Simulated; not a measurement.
# CH5Ga: molecular dynamics

Aim: follow the molecule's vibrations and see whether its bonds hold. The start is relaxed first. Runs: 166 steps of 0.25 fs under a Langevin thermostat at 1500 K; 166 steps of 0.5 fs at constant energy, with velocities drawn for 2000 K; 166 steps of 0.5 fs under a Langevin thermostat at 500 K.

All numbers below are computed with an electronic-structure code (RKS BLYP-D4/def2-SVP).

## 1. The structure to begin with

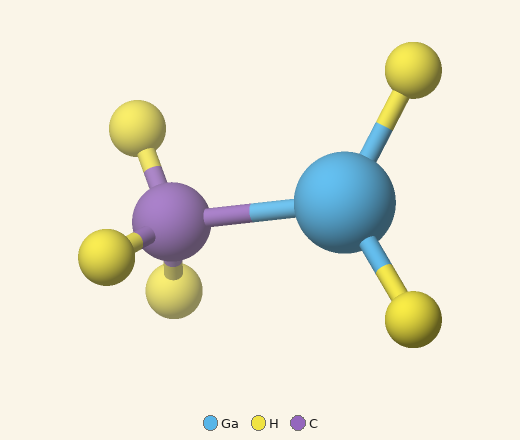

The starting structure, seen from a chosen angle (gallium blue, hydrogen yellow, carbon purple).

Coordinates:

```xyz
7

Ga    0.0000    0.0000    0.0000
H     0.0000    0.0000    1.5700
H     1.3596    0.0000   -0.7850
C    -1.7147    0.0000   -0.9900
H    -2.2748   -0.9305   -0.7608
H    -2.3188    0.8797   -0.6846
H    -1.5130    0.0508   -2.0803
```

## 2. Relaxing the start

input.yaml reads:

```yaml
crystal:
  periodic: [false, false, false]
  atoms:
    - { symbol: Ga, position_ang: [0.0, 0.0, 0.0] }
    - { symbol: H, position_ang: [0.0, 0.0, 1.57] }
    - { symbol: H, position_ang: [1.3596, 0.0, -0.785] }
    - { symbol: C, position_ang: [-1.7147, 0.0, -0.99] }
    - { symbol: H, position_ang: [-2.2748, -0.9305, -0.7608] }
    - { symbol: H, position_ang: [-2.3188, 0.8797, -0.6846] }
    - { symbol: H, position_ang: [-1.513, 0.0508, -2.0803] }
basis:
  gaussian: { orbitals: def2-SVP }
hamiltonian:
  xc: blyp
  dispersion: d4
relax:
  f_tol: 0.02
  max_steps: 40
```

Launch:

```
> dft run input.yaml --threads 1 --pin off --max-ram 2048MiB --backend cpu --events-out ev --progress --plain --runs-dir out
```

Output, cut to the lines that bear on the results:

```text
Warning: RAYON_NUM_THREADS=1 ignored (pool sized by the plan → 1); use --threads N
[...]
Functional definition: BLYP
[...]
803 factors; their error is unknown
[...]
mean field -53489.31193664 eV, -1965.6959573136 hartree, gradient 2.7e-5 eV, S^2 0.000000; 0 other end points of the search recorded, 0 dependent functions left out
[...]
reference -53489.31223612 eV, -1965.6959683194 hartree; 21, 21 occupied and 50, 50 virtual orbitals, 803 factors
relax step   1: F+E_penalty+E_count = -53489.51190368 eV  Δ(F+E_penalty+E_count) = +0.000e0 eV  max|allowed force component| = 2.684e-1 eV/Å  Δτ_max = 0.0000 Å  (25 SCF iters, accepted)
[...]
relax step   3: F+E_penalty+E_count = -53489.52816765 eV  Δ(F+E_penalty+E_count) = -8.490e-4 eV  max|allowed force component| = 4.909e-2 eV/Å  Δτ_max = 0.0161 Å  (27 SCF iters, accepted)
[...]
relax step   4: F+E_penalty+E_count = -53489.52827427 eV  Δ(F+E_penalty+E_count) = -1.066e-4 eV  max|allowed force component| = 5.968e-3 eV/Å  Δτ_max = 0.0053 Å  (21 SCF iters, accepted)
803 factors; their error is unknown
mean field -53489.32970573 eV, -1965.6966103158 hartree, gradient 2.5e-5 eV, S^2 0.000000; 1 other end points of the search recorded, 0 dependent functions left out
[...]
reference -53489.33000561 eV, -1965.6966213359 hartree; 21, 21 occupied and 50, 50 virtual orbitals, 803 factors
Total energy: -53489.52857414 eV, -1965.7039185951 hartree
Atom 0 at     0.016917     0.001146    -0.004739 Å, force     0.003893     0.001348    -0.000892 eV/Å
Atom 1 at     0.000795    -0.001778     1.585768 Å, force    -0.001783    -0.000412    -0.005968 eV/Å
Atom 2 at     1.415179    -0.002018    -0.761132 Å, force    -0.004810    -0.000476     0.003748 eV/Å
Atom 3 at    -1.708915     0.003377    -1.005736 Å, force    -0.001527     0.000667    -0.004131 eV/Å
Atom 4 at    -2.282962    -0.914865    -0.757551 Å, force     0.001431    -0.000871     0.001627 eV/Å
Atom 5 at    -2.332262     0.864356    -0.684320 Å, force     0.002167    -0.000008     0.001770 eV/Å
Atom 6 at    -1.570452     0.049782    -2.102991 Å, force     0.000630    -0.000249     0.003847 eV/Å
Dipole moment:    -0.142853    -0.000368    -0.080429 e Å
```

Wall time 8.2 s (1 thread of Arm Neoverse V1, shared host); peak memory 0.12 GiB.

The steps of the relaxation:

| step | energy from step 1 (eV) | largest force component (eV/Å) |
| --- | --- | --- |
| 1 | 0.0000 | 0.2684 |
| 2 | -0.0154 | 0.1082 |
| 3 | -0.0163 | 0.0491 |
| 4 | -0.0164 | 0.0060 |

Step 1 is the start.

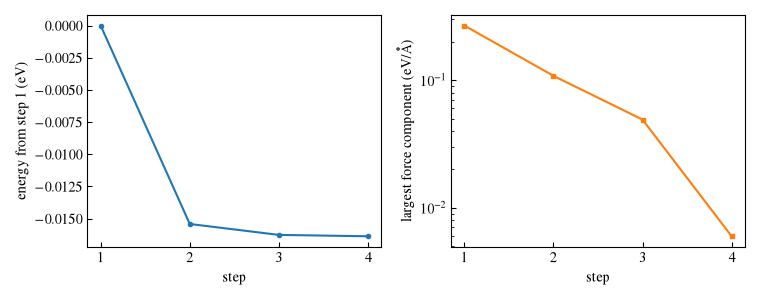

Energy and largest force along the relaxation.

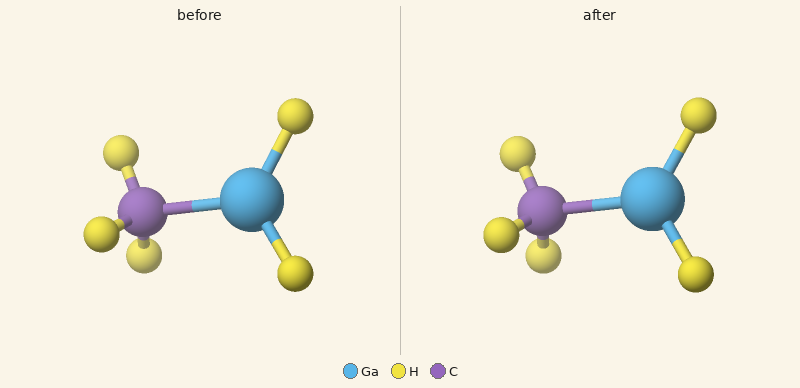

Before and after, at one scale.

After: Bond lengths: Ga1–H2 1.591 Å, Ga1–H3 1.590 Å, Ga1–C4 1.995 Å, C4–H5 1.111 Å, C4–H6 1.110 Å, C4–H7 1.107 Å. Angles: H2–Ga1–H3 119.0°, H2–Ga1–C4 119.5°, H3–Ga1–C4 121.5°, Ga1–C4–H5 109.5°, Ga1–C4–H6 110.0°, Ga1–C4–H7 112.9°, H5–C4–H6 106.6°, H5–C4–H7 108.7°, H6–C4–H7 108.9°.

## 3. Run 1

166 steps of 0.25 fs under a Langevin thermostat at 1500 K, from the relaxed start.

input.yaml reads:

```yaml
crystal:
  periodic: [false, false, false]
  atoms:
    - { symbol: Ga, position_ang: [0.016917, 0.001146, -0.004739] }
    - { symbol: H, position_ang: [0.000795, -0.001778, 1.585768] }
    - { symbol: H, position_ang: [1.415179, -0.002018, -0.761132] }
    - { symbol: C, position_ang: [-1.708915, 0.003377, -1.005736] }
    - { symbol: H, position_ang: [-2.282962, -0.914865, -0.757551] }
    - { symbol: H, position_ang: [-2.332262, 0.864356, -0.68432] }
    - { symbol: H, position_ang: [-1.570452, 0.049782, -2.102991] }
basis:
  gaussian: { orbitals: def2-SVP }
hamiltonian:
  xc: blyp
  dispersion: d4
md:
  timestep: 0.25
  n_steps: 166
  ensemble: nvt_langevin
  temperature: 1500.0
  initial_velocities: maxwell_boltzmann
  seed: 989808
  friction: 0.001
```

Launch:

```
> dft run input.yaml --threads 1 --pin off --max-ram 2048MiB --backend cpu --events-out ev --progress --plain --runs-dir out
```

Output, cut to the lines that bear on the results:

```text
Warning: RAYON_NUM_THREADS=1 ignored (pool sized by the plan → 1); use --threads N
[...]
[... 1 set-up line as earlier in the session ...]
[...]
803 factors; their error is unknown
[...]
mean field -53489.32970565 eV, -1965.6966103128 hartree, gradient 2.9e-5 eV, S^2 0.000000; 0 other end points of the search recorded, 0 dependent functions left out
[...]
reference -53489.33000555 eV, -1965.6966213339 hartree; 21, 21 occupied and 50, 50 virtual orbitals, 803 factors
md step     0: t =     0.00 fs  T =  1285.7 K  F+E_penalty+E_count = -53489.52827419 eV  E_kin = 1.163340 eV  (25 SCF iters)
[...]
md step    21: t =     5.25 fs  T =   822.2 K  F+E_penalty+E_count = -53489.15068067 eV  E_kin = 0.743951 eV  (28 SCF iters, 3 dispersion substeps)
[...]
md step    42: t =    10.50 fs  T =   743.6 K  F+E_penalty+E_count = -53489.03981885 eV  E_kin = 0.672855 eV  (27 SCF iters, 3 dispersion substeps)
[...]
md step    63: t =    15.75 fs  T =   605.8 K  F+E_penalty+E_count = -53488.92979260 eV  E_kin = 0.548123 eV  (28 SCF iters, 3 dispersion substeps)
[...]
md step    83: t =    20.75 fs  T =   607.1 K  F+E_penalty+E_count = -53488.90092390 eV  E_kin = 0.549276 eV  (28 SCF iters, 3 dispersion substeps)
md step    84: t =    21.00 fs  T =   638.0 K  F+E_penalty+E_count = -53488.92132244 eV  E_kin = 0.577262 eV  (28 SCF iters, 3 dispersion substeps)
```

## 4. The log goes on: dynamics from the start

Output, continued, cut to the lines that bear on the results:

```text
md step    85: t =    21.25 fs  T =   666.0 K  F+E_penalty+E_count = -53488.94053098 eV  E_kin = 0.602596 eV  (28 SCF iters, 3 dispersion substeps)
[...]
md step   105: t =    26.25 fs  T =  1024.6 K  F+E_penalty+E_count = -53489.24208205 eV  E_kin = 0.927091 eV  (28 SCF iters, 3 dispersion substeps)
[...]
md step   125: t =    31.25 fs  T =   548.6 K  F+E_penalty+E_count = -53488.84667064 eV  E_kin = 0.496353 eV  (28 SCF iters, 3 dispersion substeps)
[...]
md step   145: t =    36.25 fs  T =   982.1 K  F+E_penalty+E_count = -53489.23901909 eV  E_kin = 0.888638 eV  (28 SCF iters, 3 dispersion substeps)
[...]
md step   165: t =    41.25 fs  T =   508.4 K  F+E_penalty+E_count = -53488.73641440 eV  E_kin = 0.460021 eV  (27 SCF iters, 3 dispersion substeps)
[...]
md step   166: t =    41.50 fs  T =   503.3 K  F+E_penalty+E_count = -53488.73453152 eV  E_kin = 0.455356 eV  (24 SCF iters, 3 dispersion substeps)
Total energy: -53488.73482959 eV, -1965.6747490207 hartree
Atom 0 at     0.021611     0.018439     0.072630 Å, force    -1.066918     0.550150    -2.540800 eV/Å
Atom 1 at    -0.076552    -0.669420     1.310205 Å, force    -0.114975    -1.406259     2.935174 eV/Å
Atom 2 at     1.430126     0.476983    -0.389501 Å, force     0.248743     0.394047    -0.353122 eV/Å
Atom 3 at    -1.699004    -0.156188    -1.059499 Å, force    -1.200698    -3.231927     2.470709 eV/Å
Atom 4 at    -1.655491    -1.274191    -1.463743 Å, force     0.334108     2.036074    -0.156222 eV/Å
Atom 5 at    -2.761855    -0.271606    -0.523759 Å, force     2.009055     0.617508    -0.317739 eV/Å
Atom 6 at    -1.772030     0.658113    -1.717038 Å, force    -0.209314     1.040406    -2.038000 eV/Å
Dipole moment:    -0.063244     0.058758    -0.047104 e Å
```

Wall time 4.5 min (1 thread of Arm Neoverse V1, shared host); peak memory 0.12 GiB.

## 5. Frames and traces

The trajectory, every 7 steps (energies from step 0):

| time (fs) | T (K) | potential energy change (meV/atom) |
| --- | --- | --- |
| 0.0 | 1286 | 0.0 |
| 1.8 | 971 | 42.3 |
| 3.5 | 730 | 68.3 |
| 5.2 | 822 | 53.9 |
| 7.0 | 711 | 67.4 |
| 8.8 | 670 | 77.3 |
| 10.5 | 744 | 69.8 |
| 12.2 | 517 | 95.5 |
| 14.0 | 359 | 116.2 |
| 15.8 | 606 | 85.5 |
| 17.5 | 572 | 88.2 |
| 19.2 | 483 | 101.3 |
| 21.0 | 638 | 86.7 |
| 22.8 | 724 | 75.7 |
| 24.5 | 810 | 67.7 |
| 26.2 | 1025 | 40.9 |
| 28.0 | 867 | 58.6 |
| 29.8 | 527 | 100.6 |
| 31.5 | 574 | 93.3 |
| 33.2 | 845 | 61.2 |
| 35.0 | 883 | 51.6 |
| 36.8 | 1037 | 34.1 |
| 38.5 | 1112 | 32.6 |
| 40.2 | 681 | 91.5 |
| 41.5 | 503 | 113.4 |

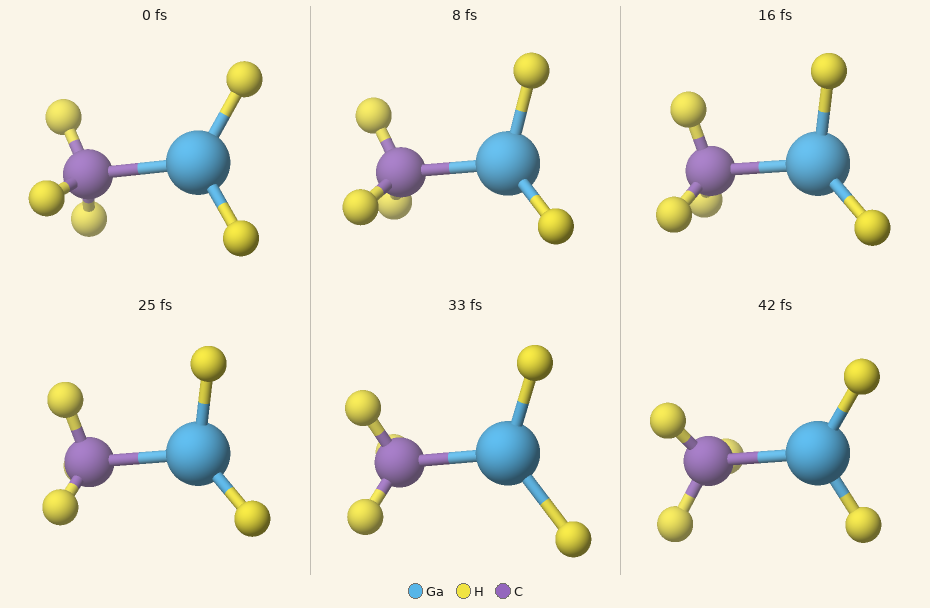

The system at six times, viewed from a chosen angle. Sticks join atoms within a bonding distance in each frame.

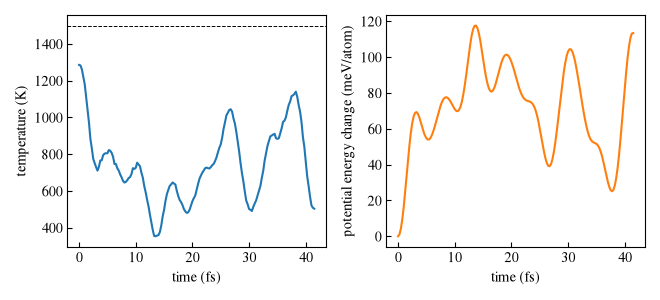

Traces against time; each panel has its own scale. The dashed line is the set temperature.

## 6. Snapshots as a file

Extended XYZ, with forces in eV/Å:

```xyz
7
time_fs=5.2 T=822 dE=0.3776
Ga    0.011   -0.005    0.002    0.151    0.451   -1.723
H     0.162    0.202    1.448    0.004   -0.049    1.969
H     1.284    0.302   -0.855    0.463   -0.201   -0.229
C    -1.666   -0.002   -0.999   -1.086   -0.960   -1.048
H    -2.225   -0.986   -1.057   -0.009    0.497    0.951
H    -2.313    0.820   -0.589    0.002   -0.498   -0.254
H    -1.567    0.082   -2.112    0.475    0.762    0.335
7
time_fs=10.5 T=744 dE=0.4885
Ga    0.009   -0.011    0.003    1.492    1.643    1.058
H     0.293    0.339    1.710   -0.414   -0.708   -1.401
H     1.240    0.570   -0.947   -0.198   -0.556    0.430
C    -1.644   -0.026   -1.013   -1.748   -0.656   -0.406
H    -2.209   -1.006   -1.128    0.324    0.657    0.383
H    -2.347    0.724   -0.535    0.330   -0.507   -0.252
H    -1.456    0.292   -2.062    0.215    0.127    0.187
7
time_fs=15.5 T=582 dE=0.6248
Ga    0.010   -0.015    0.009    1.099    1.637    1.229
H     0.328    0.283    1.719   -0.403   -0.690   -1.379
H     1.155    0.700   -0.937   -0.019   -0.543    0.335
C    -1.648   -0.051   -1.036    0.291    0.965   -0.209
H    -2.187   -0.980   -1.117   -0.178   -1.028   -0.811
H    -2.390    0.563   -0.516   -0.199    0.635    0.432
H    -1.326    0.514   -1.969   -0.591   -0.975    0.403
7
time_fs=20.8 T=607 dE=0.6273
Ga    0.016   -0.014    0.023   -0.517    0.543   -1.385
H     0.282    0.083    1.469    0.192   -0.350    1.881
H     1.065    0.707   -0.875    0.706    0.005   -0.328
C    -1.653   -0.067   -1.056   -1.958   -1.040    2.059
H    -2.171   -1.095   -1.267    0.964    1.621   -0.287
H    -2.450    0.517   -0.427    1.017   -0.661   -0.796
H    -1.292    0.584   -1.845   -0.403   -0.118   -1.144
7
time_fs=26.0 T=1011 dE=0.3052
Ga    0.020   -0.007    0.037   -0.098    0.152   -0.485
H     0.224   -0.209    1.589   -0.038   -0.132    0.066
H     1.130    0.701   -0.866    0.252   -0.116    0.190
C    -1.682   -0.102   -1.039    2.450    0.930   -1.352
H    -2.008   -0.992   -1.548   -0.502   -1.126    0.048
H    -2.404    0.381   -0.434   -1.609    0.565    0.749
H    -1.377    0.575   -1.909   -0.456   -0.274    0.784
7
time_fs=31.0 T=532 dE=0.7049
Ga    0.020    0.002    0.048    0.369   -0.504    0.823
H     0.159   -0.480    1.804   -0.144    0.541   -1.799
H     1.284    0.643   -0.811   -0.396   -0.272    0.566
C    -1.684   -0.126   -1.035   -1.380   -0.588    0.209
H    -1.933   -1.042   -1.729    0.127    0.654    1.863
H    -2.577    0.294   -0.379    1.174   -1.111   -1.262
H    -1.543    0.545   -1.872    0.251    1.280   -0.400
7
time_fs=36.2 T=982 dE=0.2893
Ga    0.021    0.011    0.060   -0.695   -0.927    0.594
H     0.061   -0.610    1.622   -0.012    0.459   -0.824
H     1.355    0.536   -0.598    0.062    0.147   -0.040
C    -1.702   -0.155   -1.040    2.048    2.935   -1.125
H    -1.828   -1.072   -1.553    0.212   -1.682   -0.967
H    -2.611   -0.004   -0.531   -1.583    0.376    1.398
H    -1.657    0.703   -1.843   -0.032   -1.308    0.964
7
time_fs=41.5 T=503 dE=0.7937
Ga    0.022    0.018    0.073   -1.067    0.550   -2.541
H    -0.077   -0.669    1.310   -0.115   -1.406    2.935
H     1.430    0.477   -0.390    0.249    0.394   -0.353
C    -1.699   -0.156   -1.060   -1.201   -3.232    2.471
H    -1.655   -1.274   -1.464    0.334    2.036   -0.156
H    -2.762   -0.272   -0.524    2.009    0.618   -0.318
H    -1.772    0.658   -1.717   -0.209    1.040   -2.038
```

On run 1: Against a set 1500 K the second half averages 808 K with a spread of 185 K; 67 meV/atom has gone into potential energy, and a thermostat that acts over some 1000 fs has not made it up in 42 fs. The bonding pattern survives the run.

## 7. Run 2

166 steps of 0.5 fs at constant energy, with velocities drawn for 2000 K, starting from the last frame of an earlier run, with new velocities.

input.yaml reads:

```yaml
crystal:
  periodic: [false, false, false]
  atoms:
    - { symbol: Ga, position_ang: [0.021611, 0.018439, 0.07263] }
    - { symbol: H, position_ang: [-0.076552, -0.66942, 1.310205] }
    - { symbol: H, position_ang: [1.430126, 0.476983, -0.389501] }
    - { symbol: C, position_ang: [-1.699004, -0.156188, -1.059499] }
    - { symbol: H, position_ang: [-1.655491, -1.274191, -1.463743] }
    - { symbol: H, position_ang: [-2.761855, -0.271606, -0.523759] }
    - { symbol: H, position_ang: [-1.77203, 0.658113, -1.717038] }
basis:
  gaussian: { orbitals: def2-SVP }
hamiltonian:
  xc: blyp
  dispersion: d4
md:
  timestep: 0.5
  n_steps: 166
  ensemble: nve
  temperature: 2000.0
  initial_velocities: maxwell_boltzmann
  seed: 659851
```

Launch:

```
> dft run input.yaml --threads 1 --pin off --max-ram 2048MiB --backend cpu --events-out ev --progress --plain --runs-dir out
```

Output, cut to the lines that bear on the results:

```text
Warning: RAYON_NUM_THREADS=1 ignored (pool sized by the plan → 1); use --threads N
[...]
[... 1 set-up line as earlier in the session ...]
[...]
803 factors; their error is unknown
[...]
mean field -53488.53487190 eV, -1965.6674007113 hartree, gradient 5.9e-5 eV, S^2 0.000000; 0 other end points of the search recorded, 0 dependent functions left out
[...]
reference -53488.53516916 eV, -1965.6674116354 hartree; 21, 21 occupied and 50, 50 virtual orbitals, 803 factors
md step     0: t =     0.00 fs  T =  2000.0 K  F+E_penalty+E_count = -53488.73453307 eV  E_kin = 1.292600 eV  conserved = -53487.44193308 eV  (24 SCF iters)
[...]
md step    21: t =    10.50 fs  T =   680.0 K  F+E_penalty+E_count = -53487.87901515 eV  E_kin = 0.439516 eV  conserved = -53487.43949956 eV  (27 SCF iters, 3 dispersion substeps)
[...]
md step    42: t =    21.00 fs  T =   759.2 K  F+E_penalty+E_count = -53487.92889296 eV  E_kin = 0.490669 eV  conserved = -53487.43822363 eV  (27 SCF iters, 3 dispersion substeps)
[...]
md step    63: t =    31.50 fs  T =  1134.2 K  F+E_penalty+E_count = -53488.17420471 eV  E_kin = 0.733040 eV  conserved = -53487.44116516 eV  (27 SCF iters, 3 dispersion substeps)
[...]
md step    83: t =    41.50 fs  T =  1401.4 K  F+E_penalty+E_count = -53488.34619726 eV  E_kin = 0.905756 eV  conserved = -53487.44044111 eV  (28 SCF iters, 3 dispersion substeps)
md step    84: t =    42.00 fs  T =  1500.1 K  F+E_penalty+E_count = -53488.41114725 eV  E_kin = 0.969502 eV  conserved = -53487.44164482 eV  (27 SCF iters, 3 dispersion substeps)
```

## 8. More of the same log: dynamics from the last frame of an earlier run

Output, continued, cut to the lines that bear on the results:

```text
md step    85: t =    42.50 fs  T =  1644.1 K  F+E_penalty+E_count = -53488.50570545 eV  E_kin = 1.062554 eV  conserved = -53487.44315142 eV  (28 SCF iters, 3 dispersion substeps)
[...]
md step   105: t =    52.50 fs  T =  1833.7 K  F+E_penalty+E_count = -53488.62839181 eV  E_kin = 1.185130 eV  conserved = -53487.44326148 eV  (26 SCF iters, 3 dispersion substeps)
[...]
md step   125: t =    62.50 fs  T =  1618.4 K  F+E_penalty+E_count = -53488.49096889 eV  E_kin = 1.046000 eV  conserved = -53487.44496875 eV  (27 SCF iters, 3 dispersion substeps)
[...]
md step   145: t =    72.50 fs  T =  1991.4 K  F+E_penalty+E_count = -53488.72904506 eV  E_kin = 1.287070 eV  conserved = -53487.44197538 eV  (27 SCF iters, 3 dispersion substeps)
[...]
md step   165: t =    82.50 fs  T =  2157.9 K  F+E_penalty+E_count = -53488.84200845 eV  E_kin = 1.394643 eV  conserved = -53487.44736553 eV  (27 SCF iters, 3 dispersion substeps)
[...]
md step   166: t =    83.00 fs  T =  2079.4 K  F+E_penalty+E_count = -53488.78968085 eV  E_kin = 1.343910 eV  conserved = -53487.44577050 eV  (27 SCF iters, 3 dispersion substeps)
Total energy: -53488.78997968 eV, -1965.6767757494 hartree
Atom 0 at    -0.005887     0.029891     0.067141 Å, force     1.517049    -1.831597    -0.503077 eV/Å
Atom 1 at     0.090962     0.664899     1.466984 Å, force    -0.147711     0.572299     0.363569 eV/Å
Atom 2 at     1.223200    -0.978091    -0.357583 Å, force    -0.062070     0.504245     0.198579 eV/Å
Atom 3 at    -1.549667    -0.251013    -1.056766 Å, force    -1.822503     2.725041     2.322148 eV/Å
Atom 4 at    -1.716516     0.175371    -2.001289 Å, force     0.626154     0.398865    -2.493046 eV/Å
Atom 5 at    -2.099633    -1.177560    -1.004244 Å, force    -0.221676    -0.990538     0.273221 eV/Å
Atom 6 at    -2.211248     0.573061    -0.540598 Å, force     0.110757    -1.378315    -0.161395 eV/Å
Dipole moment:    -0.229682     0.186073    -0.049892 e Å
```

Wall time 4.5 min (1 thread of Arm Neoverse V1, shared host); peak memory 0.12 GiB.

## 9. The trajectory

The trajectory, every 7 steps (energies from step 0):

| time (fs) | T (K) | potential energy change (meV/atom) | total energy change (meV/atom) |
| --- | --- | --- | --- |
| 0.0 | 2000 | 0.0 | 0.00 |
| 3.5 | 2544 | -50.7 | -0.50 |
| 7.0 | 1772 | 21.0 | -0.08 |
| 10.5 | 680 | 122.2 | 0.35 |
| 14.0 | 1609 | 36.0 | -0.12 |
| 17.5 | 2334 | -31.3 | -0.47 |
| 21.0 | 759 | 115.1 | 0.53 |
| 24.5 | 2164 | -15.8 | -0.61 |
| 28.0 | 2219 | -20.4 | -0.16 |
| 31.5 | 1134 | 80.0 | 0.11 |
| 35.0 | 1253 | 69.0 | 0.02 |
| 38.5 | 1863 | 12.1 | -0.48 |
| 42.0 | 1500 | 46.2 | 0.04 |
| 45.5 | 2009 | -1.1 | -0.28 |
| 49.0 | 1187 | 75.4 | 0.33 |
| 52.5 | 1834 | 15.2 | -0.19 |
| 56.0 | 2246 | -23.1 | -0.37 |
| 59.5 | 1274 | 67.1 | 0.13 |
| 63.0 | 1735 | 23.9 | -0.56 |
| 66.5 | 1017 | 91.0 | 0.15 |
| 70.0 | 1203 | 73.6 | -0.01 |
| 73.5 | 2325 | -30.1 | -0.18 |
| 77.0 | 2200 | -18.8 | -0.39 |
| 80.5 | 1592 | 37.7 | 0.04 |
| 83.0 | 2079 | -7.9 | -0.55 |

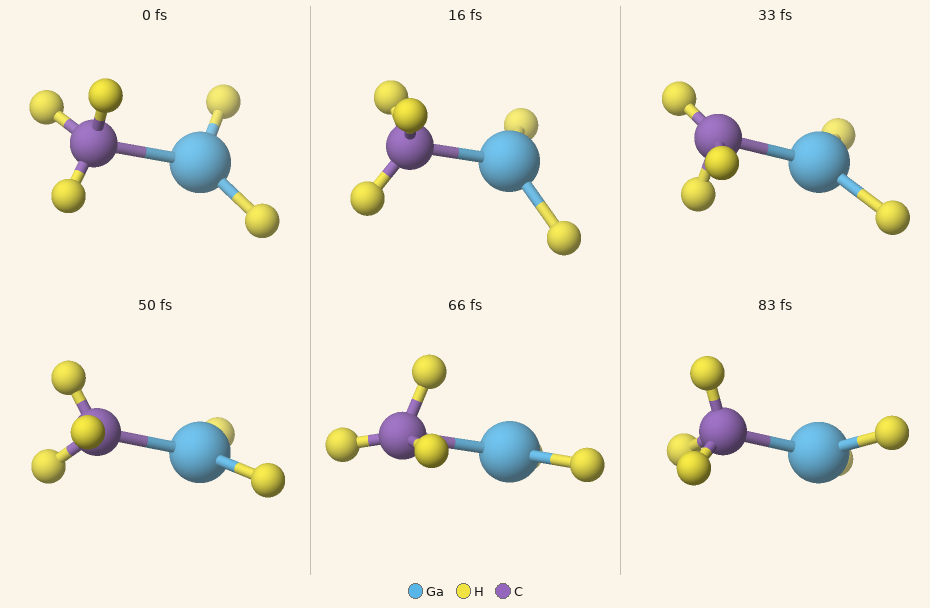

The system at six times, viewed from a chosen angle. Sticks join atoms within a bonding distance in each frame.

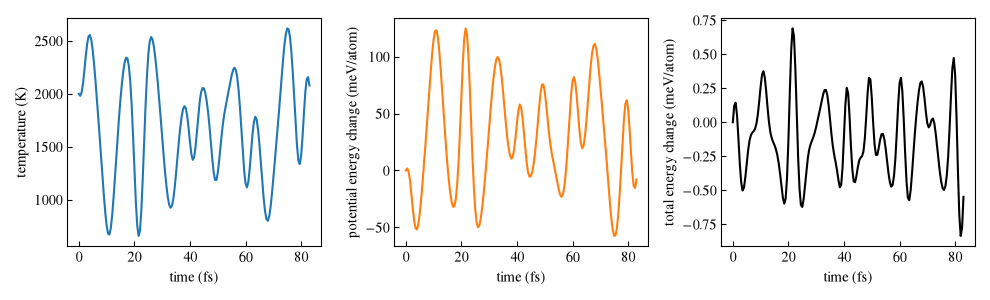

Traces against time; each panel has its own scale.

(Continued in part 2 of 2.)
